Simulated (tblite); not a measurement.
**CH₃F₂Si: geometry relaxation**

System: CH₃F₂Si, multiplicity 2, SMILES C[Si](F)F.
Method: GFN1-xTB, U-SCC (tblite 0.8.0).

The geometry comes from this level: PBE0-D4/def2-TZVP.

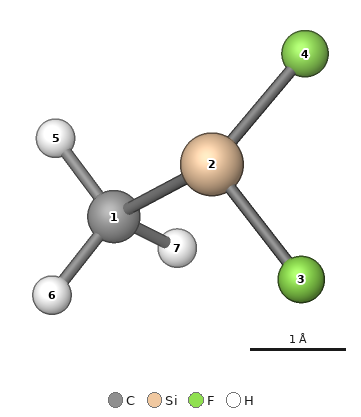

Fig. 1: The starting structure (ball-and-stick view, seen at a tilt; atoms are numbered from 1 in the order of the input).

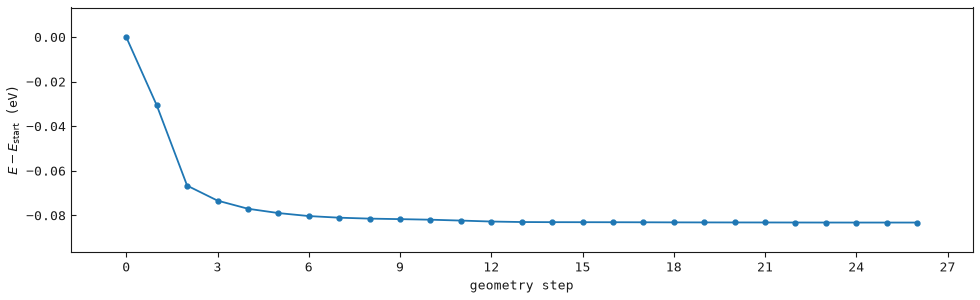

Fig. 2: Progress of the relaxation, step by step (steps are counted from 0).

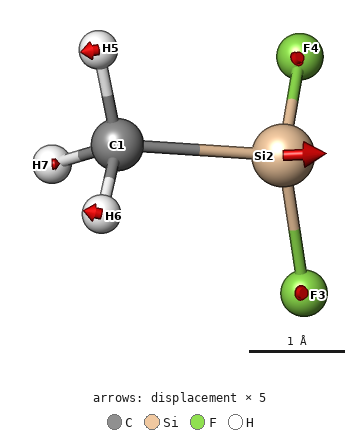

Fig. 3: The starting structure with the displacements as red arrows, magnified 5 times (ball-and-stick view, seen at a tilt). The two geometries are laid on each other by the best rigid fit. The atom that moves furthest after the best rigid fit is Si2 (0.094 Å). By element the largest moves are Si 0.094 Å, H 0.041 Å, F 0.029 Å, C 0.014 Å. Among the contacts that change: C1–Si2 1.860 → 1.947 Å, Si2–F3 1.598 → 1.603 Å. Among the angles that change: C1–Si2–F3 108.7° → 104.7°. After 26 geometry steps the energy has fallen by 0.083 eV. Largest force component: 1.2 eV/Å at the start, 0.00093 eV/Å at the end. (Atoms are counted from 1 in the order of the input.)

These pictures come from the run below.

**The input (script.py)**
```python
# GFN1-xTB geometry optimisation
import json
import numpy as np
from tblite.interface import Calculator
from tblite.interface import symbols_to_numbers
from scipy.optimize import minimize

symbols = list(map(str, np.loadtxt("start.xyz", skiprows=2, usecols=0, dtype=str, ndmin=1)))
numbers = np.array(symbols_to_numbers(symbols))
positions = np.loadtxt("start.xyz", skiprows=2, usecols=(1, 2, 3), ndmin=2) / 0.52917721

xtb = Calculator("GFN1-xTB", numbers, positions, charge=0, uhf=1)
xtb.set("verbosity", 0)
xtb.set("accuracy", 0.01)
xtb.add("spin-polarization", 1.0)
last, frames, energies, grads = [None], [], [], []

def fun(x):
    xtb.update(x.reshape(-1, 3))
    last[0] = xtb.singlepoint(last[0])
    return float(last[0].get('energy')), last[0].get('gradient').ravel()

def show(x):
    e, g = fun(x)
    frames.append(x.reshape(-1, 3).tolist())
    energies.append(e)
    grads.append(g.reshape(-1, 3).tolist())
    print(f"{len(energies) - 1:4d} {e:16.9f} {np.abs(g).max():12.3e} {np.linalg.norm(g):12.3e}")

print("step      energy/Eh       max grad     grad norm")
show(positions.ravel())
opt = minimize(fun, positions.ravel(), jac=True, method="BFGS", callback=show, options={"gtol": 3e-05, "maxiter": 500})
print("converged:", opt.success, "-", opt.message)
fun(opt.x)
result = last[0]
final = opt.x.reshape(-1, 3)
print("final geometry (angstrom)")
for s, p in zip(symbols, final * 0.529177210903):
    print(f"{s:<2} {p[0]:12.6f} {p[1]:12.6f} {p[2]:12.6f}")
print(f"Total energy: {result.get('energy'):.8f} Eh")
eps = np.atleast_2d(result.get("orbital-energies")) * 27.211386
occ = np.atleast_2d(result.get("orbital-occupations"))
filled = occ.sum(axis=0) if eps.shape[0] == 1 else occ[0]
homo = np.nonzero(filled > 0.5)[0].max()
print(f"HOMO {eps[0, homo]:.4f} eV")
if homo + 1 < eps.shape[1]:
    print(f"LUMO {eps[0, homo + 1]:.4f} eV, gap {eps[0, homo + 1] - eps[0, homo]:.4f} eV")
mu = result.get("dipole") * 2.541746
print(f"|mu|: {np.linalg.norm(mu):.4f} D, components " + " ".join(f"{c:.4f}" for c in mu))
q = result.get("charges")
print("Charges:", " ".join(f"{s}{i + 1}={c:+.4f}" for i, (s, c) in enumerate(zip(symbols, q))))
out = {k: np.asarray(result.get(k)).tolist() for k in ("energy", "gradient", "charges", "dipole", "orbital-energies", "orbital-occupations")}
out.update(symbols=symbols, positions=(positions * 0.529177210903).tolist(), final=final.tolist(), frames=frames, step_energies=energies, grads=grads, success=bool(opt.success))
json.dump(out, open("results.json", "w"))
```

**File start.xyz**
```
7

C     -0.274200     0.729000    -0.218000
Si     0.785100    -0.790400    -0.045500
F      1.077400    -1.037600     1.505800
F     -0.050900    -2.056800    -0.546000
H     -0.539200     0.893800    -1.263500
H      0.252700     1.607700     0.157300
H     -1.189800     0.586300     0.364200
```

Command:
```bash
python script.py
```

**Log**
```
step      energy/Eh       max grad     grad norm
   0    -15.952848274    2.423e-02    3.675e-02
   1    -15.953970105    1.824e-02    2.533e-02
   2    -15.955296485    6.023e-03    1.230e-02
   3    -15.955544047    5.732e-03    9.622e-03
   4    -15.955677956    3.924e-03    6.965e-03
   5    -15.955749183    2.387e-03    5.227e-03
   6    -15.955798586    2.659e-03    4.326e-03
   7    -15.955825444    1.940e-03    3.409e-03
   8    -15.955840807    1.398e-03    2.334e-03
   9    -15.955849242    1.161e-03    2.116e-03
  10    -15.955858637    1.250e-03    2.536e-03
  11    -15.955872963    1.438e-03    3.039e-03
  12    -15.955888918    1.255e-03    2.663e-03
  13    -15.955897110    7.945e-04    1.367e-03
  14    -15.955899225    2.603e-04    5.934e-04
  15    -15.955899738    2.296e-04    5.390e-04
  16    -15.955900329    1.970e-04    6.000e-04
  17    -15.955901276    2.621e-04    6.749e-04
  18    -15.955902598    3.046e-04    6.745e-04
  19    -15.955903392    2.342e-04    5.517e-04
  20    -15.955903898    2.710e-04    4.783e-04
  21    -15.955904324    2.516e-04    4.891e-04
  22    -15.955904909    2.275e-04    5.069e-04
  23    -15.955905458    1.792e-04    3.985e-04
  24    -15.955905711    7.106e-05    1.786e-04
  25    -15.955905756    3.061e-05    6.083e-05
  26    -15.955905761    1.810e-05    4.438e-05
converged: True - Optimization terminated successfully.
final geometry (angstrom)
C     -0.267095     0.737732    -0.226261
Si     0.862469    -0.840087    -0.063566
F      1.051663    -1.045254     1.514847
F     -0.070738    -2.058958    -0.524809
H     -0.562495     0.926951    -1.258516
H      0.222872     1.635254     0.151874
H     -1.175577     0.576362     0.360732
Total energy: -15.95590576 Eh
HOMO -9.5645 eV
LUMO -4.3215 eV, gap 5.2430 eV
|mu|: 2.2919 D, components 0.2757 1.9735 -1.1324
Charges: C1=-0.1332 Si2=+0.4836 F3=-0.2407 F4=-0.2407 H5=+0.0373 H6=+0.0372 H7=+0.0564
```

**Trajectory as extended XYZ (Å, eV, eV/Å), 27 frames, from step=0 to step=26**
```
7
Properties=species:S:1:pos:R:3:forces:R:3 step=0 energy=-434.09912
C    -0.2742    0.7290   -0.2180   -0.5632   0.6660  -0.0187
Si    0.7851   -0.7904   -0.0455    1.2458  -0.9971  -0.1906
F     1.0774   -1.0376    1.5058   -0.1234  -0.0114   0.1951
F    -0.0509   -2.0568   -0.5460   -0.2097  -0.0892   0.0389
H    -0.5392    0.8938   -1.2635   -0.1023   0.1577   0.0711
H     0.2527    1.6077    0.1573   -0.1699   0.0958  -0.0486
H    -1.1898    0.5863    0.3642   -0.0774   0.1781  -0.0471
7
Properties=species:S:1:pos:R:3:forces:R:3 step=1 energy=-434.12964
C    -0.2800    0.7359   -0.2182   -0.2356   0.2703  -0.0040
Si    0.7979   -0.8007   -0.0475    0.9380  -0.6508  -0.1930
F     1.0761   -1.0377    1.5078   -0.1068  -0.0212   0.1808
F    -0.0531   -2.0577   -0.5456   -0.1861  -0.0929   0.0374
H    -0.5403    0.8954   -1.2628   -0.1278   0.1741  -0.0006
H     0.2510    1.6087    0.1568   -0.1394   0.1635  -0.0204
H    -1.1906    0.5881    0.3637   -0.1422   0.1570  -0.0003
7
Properties=species:S:1:pos:R:3:forces:R:3 step=2 energy=-434.16573
C    -0.2888    0.7460   -0.2184    0.2343  -0.2609  -0.0004
Si    0.8304   -0.8235   -0.0540    0.3097  -0.1388  -0.1013
F     1.0725   -1.0384    1.5139   -0.0739  -0.0293   0.0590
F    -0.0594   -2.0608   -0.5443   -0.0770  -0.0322   0.0545
H    -0.5445    0.9012   -1.2626   -0.1373   0.1676  -0.0498
H     0.2462    1.6140    0.1560   -0.1071   0.1956   0.0048
H    -1.1952    0.5935    0.3636   -0.1488   0.0980   0.0332
7
Properties=species:S:1:pos:R:3:forces:R:3 step=3 energy=-434.17247
C    -0.2888    0.7462   -0.2185    0.2649  -0.2947   0.0001
Si    0.8445   -0.8327   -0.0572    0.0893  -0.0213  -0.0384
F     1.0704   -1.0390    1.5165   -0.0582  -0.0295  -0.0084
F    -0.0623   -2.0622   -0.5432   -0.0195   0.0054   0.0630
H    -0.5475    0.9052   -1.2631   -0.1091   0.1365  -0.0049
H     0.2433    1.6181    0.1558   -0.1112   0.1355  -0.0079
H    -1.1984    0.5964    0.3639   -0.0562   0.0682  -0.0034
7
Properties=species:S:1:pos:R:3:forces:R:3 step=4 energy=-434.17612
C    -0.2857    0.7429   -0.2185    0.1889  -0.2018  -0.0036
Si    0.8546   -0.8390   -0.0596   -0.0396   0.0322   0.0057
F     1.0683   -1.0397    1.5179   -0.0428  -0.0297  -0.0468
F    -0.0643   -2.0628   -0.5416    0.0173   0.0246   0.0634
H    -0.5508    0.9094   -1.2632   -0.0657   0.0912   0.0592
H     0.2398    1.6222    0.1555   -0.1148   0.0478  -0.0279
H    -1.2008    0.5991    0.3638    0.0568   0.0357  -0.0500
7
Properties=species:S:1:pos:R:3:forces:R:3 step=5 energy=-434.17805
C    -0.2816    0.7385   -0.2186    0.0854  -0.0720  -0.0109
Si    0.8586   -0.8415   -0.0606   -0.0660   0.0382   0.0171
F     1.0667   -1.0405    1.5178   -0.0319  -0.0301  -0.0462
F    -0.0649   -2.0627   -0.5400    0.0237   0.0201   0.0558
H    -0.5533    0.9127   -1.2623   -0.0296   0.0522   0.0945
H     0.2366    1.6247    0.1549   -0.1044  -0.0145  -0.0385
H    -1.2010    0.6009    0.3631    0.1228   0.0061  -0.0719
7
Properties=species:S:1:pos:R:3:forces:R:3 step=6 energy=-434.17940
C    -0.2772    0.7342   -0.2189   -0.0089   0.0489  -0.0191
Si    0.8592   -0.8418   -0.0608   -0.0371   0.0219   0.0093
F     1.0653   -1.0415    1.5169   -0.0237  -0.0299  -0.0233
F    -0.0648   -2.0623   -0.5381    0.0124   0.0028   0.0433
H    -0.5552    0.9154   -1.2603   -0.0043   0.0216   0.0901
H     0.2330    1.6260    0.1540   -0.0751  -0.0415  -0.0355
H    -1.1992    0.6019    0.3615    0.1368  -0.0238  -0.0647
7
Properties=species:S:1:pos:R:3:forces:R:3 step=7 energy=-434.18013
C    -0.2748    0.7322   -0.2193   -0.0408   0.0908  -0.0226
Si    0.8584   -0.8410   -0.0607    0.0001   0.0051  -0.0029
F     1.0643   -1.0424    1.5160   -0.0198  -0.0283  -0.0015
F    -0.0645   -2.0620   -0.5365   -0.0012  -0.0115   0.0331
H    -0.5562    0.9171   -1.2582    0.0002   0.0109   0.0479
H     0.2302    1.6261    0.1530   -0.0383  -0.0232  -0.0201
H    -1.1964    0.6020    0.3598    0.0997  -0.0438  -0.0339
7
Properties=species:S:1:pos:R:3:forces:R:3 step=8 energy=-434.18055
C    -0.2738    0.7322   -0.2198   -0.0261   0.0719  -0.0215
Si    0.8579   -0.8406   -0.0607    0.0168  -0.0010  -0.0089
F     1.0634   -1.0433    1.5155   -0.0177  -0.0253   0.0084
F    -0.0643   -2.0620   -0.5351   -0.0081  -0.0166   0.0268
H    -0.5569    0.9182   -1.2563   -0.0063   0.0121  -0.0063
H     0.2281    1.6260    0.1523   -0.0040   0.0148  -0.0010
H    -1.1934    0.6015    0.3585    0.0453  -0.0559   0.0025
7
Properties=species:S:1:pos:R:3:forces:R:3 step=9 energy=-434.18078
C    -0.2736    0.7331   -0.2204    0.0009   0.0346  -0.0179
Si    0.8583   -0.8406   -0.0609    0.0117   0.0019  -0.0075
F     1.0627   -1.0442    1.5154   -0.0166  -0.0217   0.0064
F    -0.0644   -2.0623   -0.5340   -0.0073  -0.0133   0.0242
H    -0.5574    0.9191   -1.2555   -0.0129   0.0160  -0.0412
H     0.2269    1.6263    0.1519    0.0155   0.0422   0.0109
H    -1.1914    0.6005    0.3579    0.0086  -0.0597   0.0249
7
Properties=species:S:1:pos:R:3:forces:R:3 step=10 energy=-434.18103
C    -0.2733    0.7346   -0.2212    0.0277  -0.0060  -0.0124
Si    0.8592   -0.8407   -0.0613   -0.0016   0.0069  -0.0026
F     1.0616   -1.0454    1.5154   -0.0151  -0.0162  -0.0005
F    -0.0647   -2.0627   -0.5324   -0.0035  -0.0056   0.0217
H    -0.5582    0.9204   -1.2553   -0.0171   0.0191  -0.0643
H     0.2258    1.6273    0.1516    0.0283   0.0606   0.0184
H    -1.1892    0.5987    0.3575   -0.0187  -0.0588   0.0397
7
Properties=species:S:1:pos:R:3:forces:R:3 step=11 energy=-434.18142
C    -0.2726    0.7368   -0.2228    0.0498  -0.0474  -0.0040
Si    0.8604   -0.8409   -0.0619   -0.0184   0.0114   0.0044
F     1.0596   -1.0476    1.5154   -0.0125  -0.0063  -0.0104
F    -0.0651   -2.0635   -0.5296    0.0017   0.0066   0.0163
H    -0.5597    0.9227   -1.2557   -0.0172   0.0197  -0.0739
H     0.2243    1.6297    0.1513    0.0350   0.0670   0.0208
H    -1.1859    0.5949    0.3575   -0.0385  -0.0509   0.0468
7
Properties=species:S:1:pos:R:3:forces:R:3 step=12 energy=-434.18186
C    -0.2711    0.7393   -0.2248    0.0489  -0.0645   0.0052
Si    0.8613   -0.8408   -0.0625   -0.0257   0.0106   0.0088
F     1.0570   -1.0505    1.5151   -0.0087   0.0066  -0.0166
F    -0.0656   -2.0644   -0.5257    0.0038   0.0181   0.0072
H    -0.5617    0.9258   -1.2572   -0.0091   0.0145  -0.0550
H     0.2230    1.6334    0.1513    0.0282   0.0482   0.0131
H    -1.1818    0.5891    0.3581   -0.0373  -0.0335   0.0374
7
Properties=species:S:1:pos:R:3:forces:R:3 step=13 energy=-434.18208
C    -0.2697    0.7401   -0.2260    0.0238  -0.0409   0.0072
Si    0.8611   -0.8403   -0.0626   -0.0140   0.0046   0.0053
F     1.0554   -1.0520    1.5147   -0.0063   0.0135  -0.0117
F    -0.0657   -2.0647   -0.5234   -0.0006   0.0188  -0.0004
H    -0.5629    0.9276   -1.2586    0.0018   0.0062  -0.0188
H     0.2226    1.6360    0.1514    0.0120   0.0154   0.0004
H    -1.1797    0.5852    0.3588   -0.0167  -0.0177   0.0180
7
Properties=species:S:1:pos:R:3:forces:R:3 step=14 energy=-434.18214
C    -0.2692    0.7397   -0.2260    0.0038  -0.0129   0.0043
Si    0.8606   -0.8399   -0.0625    0.0002   0.0002  -0.0003
F     1.0551   -1.0520    1.5144   -0.0058   0.0133  -0.0037
F    -0.0657   -2.0644   -0.5232   -0.0059   0.0134  -0.0029
H    -0.5629    0.9278   -1.2591    0.0069   0.0013   0.0025
H     0.2229    1.6365    0.1515    0.0017  -0.0034  -0.0060
H    -1.1796    0.5844    0.3593   -0.0009  -0.0120   0.0062
7
Properties=species:S:1:pos:R:3:forces:R:3 step=15 energy=-434.18215
C    -0.2692    0.7393   -0.2259   -0.0029  -0.0016   0.0023
Si    0.8603   -0.8398   -0.0624    0.0060  -0.0009  -0.0030
F     1.0552   -1.0517    1.5144   -0.0056   0.0118   0.0003
F    -0.0657   -2.0642   -0.5234   -0.0081   0.0097  -0.0032
H    -0.5627    0.9276   -1.2592    0.0071  -0.0003   0.0076
H     0.2231    1.6363    0.1514   -0.0012  -0.0078  -0.0066
H    -1.1799    0.5844    0.3594    0.0046  -0.0110   0.0027
7
Properties=species:S:1:pos:R:3:forces:R:3 step=16 energy=-434.18217
C    -0.2692    0.7389   -0.2257   -0.0069   0.0068   0.0004
Si    0.8602   -0.8397   -0.0624    0.0101  -0.0013  -0.0050
F     1.0551   -1.0512    1.5143   -0.0051   0.0101   0.0040
F    -0.0659   -2.0638   -0.5237   -0.0098   0.0060  -0.0036
H    -0.5624    0.9275   -1.2591    0.0058  -0.0019   0.0097
H     0.2233    1.6361    0.1513   -0.0029  -0.0098  -0.0052
H    -1.1801    0.5841    0.3596    0.0088  -0.0099  -0.0003
7
Properties=species:S:1:pos:R:3:forces:R:3 step=17 energy=-434.18219
C    -0.2691    0.7384   -0.2255   -0.0089   0.0135  -0.0019
Si    0.8603   -0.8396   -0.0625    0.0126  -0.0012  -0.0065
F     1.0548   -1.0503    1.5142   -0.0039   0.0080   0.0077
F    -0.0663   -2.0630   -0.5239   -0.0109   0.0018  -0.0041
H    -0.5620    0.9274   -1.2589    0.0025  -0.0043   0.0095
H     0.2234    1.6358    0.1510   -0.0039  -0.0101  -0.0013
H    -1.1800    0.5834    0.3599    0.0125  -0.0076  -0.0035
7
Properties=species:S:1:pos:R:3:forces:R:3 step=18 energy=-434.18223
C    -0.2689    0.7379   -0.2253   -0.0060   0.0157  -0.0045
Si    0.8608   -0.8396   -0.0628    0.0112  -0.0009  -0.0059
F     1.0540   -1.0491    1.5141   -0.0014   0.0055   0.0101
F    -0.0673   -2.0619   -0.5240   -0.0103  -0.0023  -0.0051
H    -0.5614    0.9276   -1.2586   -0.0040  -0.0076   0.0054
H     0.2234    1.6355    0.1504   -0.0037  -0.0072   0.0066
H    -1.1795    0.5815    0.3605    0.0142  -0.0032  -0.0067
7
Properties=species:S:1:pos:R:3:forces:R:3 step=19 energy=-434.18225
C    -0.2687    0.7378   -0.2254    0.0006   0.0095  -0.0051
Si    0.8614   -0.8396   -0.0632    0.0055  -0.0010  -0.0027
F     1.0532   -1.0484    1.5142    0.0004   0.0050   0.0079
F    -0.0681   -2.0611   -0.5239   -0.0074  -0.0019  -0.0054
H    -0.5613    0.9279   -1.2584   -0.0084  -0.0087  -0.0001
H     0.2232    1.6355    0.1501   -0.0019  -0.0029   0.0120
H    -1.1786    0.5799    0.3608    0.0113  -0.0001  -0.0067
7
Properties=species:S:1:pos:R:3:forces:R:3 step=20 energy=-434.18226
C    -0.2685    0.7380   -0.2256    0.0069   0.0010  -0.0043
Si    0.8619   -0.8397   -0.0634   -0.0008  -0.0016   0.0011
F     1.0526   -1.0480    1.5143    0.0012   0.0055   0.0035
F    -0.0687   -2.0608   -0.5237   -0.0040   0.0009  -0.0050
H    -0.5614    0.9282   -1.2583   -0.0100  -0.0080  -0.0044
H     0.2230    1.6356    0.1501    0.0000   0.0009   0.0139
H    -1.1778    0.5787    0.3609    0.0066   0.0014  -0.0048
7
Properties=species:S:1:pos:R:3:forces:R:3 step=21 energy=-434.18228
C    -0.2683    0.7382   -0.2258    0.0106  -0.0055  -0.0031
Si    0.8622   -0.8397   -0.0636   -0.0052  -0.0025   0.0040
F     1.0522   -1.0477    1.5144    0.0015   0.0058  -0.0006
F    -0.0691   -2.0605   -0.5236   -0.0011   0.0037  -0.0042
H    -0.5617    0.9282   -1.2583   -0.0093  -0.0063  -0.0066
H     0.2228    1.6357    0.1503    0.0013   0.0032   0.0129
H    -1.1771    0.5779    0.3609    0.0023   0.0016  -0.0025
7
Properties=species:S:1:pos:R:3:forces:R:3 step=22 energy=-434.18229
C    -0.2679    0.7383   -0.2261    0.0117  -0.0102  -0.0013
Si    0.8626   -0.8399   -0.0637   -0.0084  -0.0036   0.0063
F     1.0518   -1.0471    1.5147    0.0014   0.0054  -0.0046
F    -0.0698   -2.0601   -0.5238    0.0019   0.0060  -0.0027
H    -0.5621    0.9279   -1.2584   -0.0065  -0.0032  -0.0069
H     0.2227    1.6358    0.1508    0.0021   0.0045   0.0091
H    -1.1762    0.5771    0.3608   -0.0021   0.0011   0.0002
7
Properties=species:S:1:pos:R:3:forces:R:3 step=23 energy=-434.18231
C    -0.2674    0.7382   -0.2263    0.0081  -0.0092   0.0001
Si    0.8627   -0.8400   -0.0637   -0.0076  -0.0040   0.0060
F     1.0516   -1.0462    1.5148    0.0011   0.0036  -0.0056
F    -0.0704   -2.0595   -0.5242    0.0031   0.0056  -0.0011
H    -0.5625    0.9275   -1.2585   -0.0024   0.0001  -0.0045
H     0.2227    1.6356    0.1515    0.0016   0.0037   0.0033
H    -1.1755    0.5764    0.3607   -0.0039   0.0001   0.0018
7
Properties=species:S:1:pos:R:3:forces:R:3 step=24 energy=-434.18231
C    -0.2671    0.7379   -0.2263    0.0026  -0.0037   0.0004
Si    0.8626   -0.8400   -0.0637   -0.0036  -0.0029   0.0033
F     1.0515   -1.0454    1.5149    0.0009   0.0015  -0.0028
F    -0.0708   -2.0591   -0.5246    0.0017   0.0024  -0.0004
H    -0.5626    0.9270   -1.2585    0.0002   0.0015  -0.0013
H     0.2228    1.6354    0.1519    0.0003   0.0016  -0.0003
H    -1.1754    0.5762    0.3607   -0.0022  -0.0005   0.0011
7
Properties=species:S:1:pos:R:3:forces:R:3 step=25 energy=-434.18231
C    -0.2671    0.7378   -0.2263    0.0001  -0.0003   0.0001
Si    0.8625   -0.8401   -0.0636   -0.0010  -0.0016   0.0013
F     1.0516   -1.0453    1.5149    0.0009   0.0005  -0.0003
F    -0.0708   -2.0589   -0.5248    0.0002   0.0001  -0.0005
H    -0.5625    0.9269   -1.2585    0.0005   0.0012   0.0001
H     0.2229    1.6353    0.1519   -0.0003   0.0005  -0.0007
H    -1.1755    0.5763    0.3607   -0.0003  -0.0005   0.0001
7
Properties=species:S:1:pos:R:3:forces:R:3 step=26 energy=-434.18232
C    -0.2671    0.7377   -0.2263   -0.0002   0.0003  -0.0001
Si    0.8625   -0.8401   -0.0636   -0.0005  -0.0009   0.0006
F     1.0517   -1.0453    1.5149    0.0009   0.0004   0.0005
F    -0.0707   -2.0590   -0.5248   -0.0003  -0.0005  -0.0006
H    -0.5625    0.9270   -1.2585    0.0003   0.0009   0.0002
H     0.2229    1.6353    0.1519   -0.0004   0.0003  -0.0004
H    -1.1756    0.5764    0.3607    0.0002  -0.0004  -0.0002
```

**Key numbers**

```tsv
quantity	value
outcome	converged
total energy	−15.955906 hartree
basis functions	27
largest force	0.001 eV/Å
dipole moment	2.29 D
hardware	1 thread of Intel Xeon @ 2.70GHz, 189 GiB of memory available, shared host
wall time	0.89 s
peak memory	0.085 GiB
```
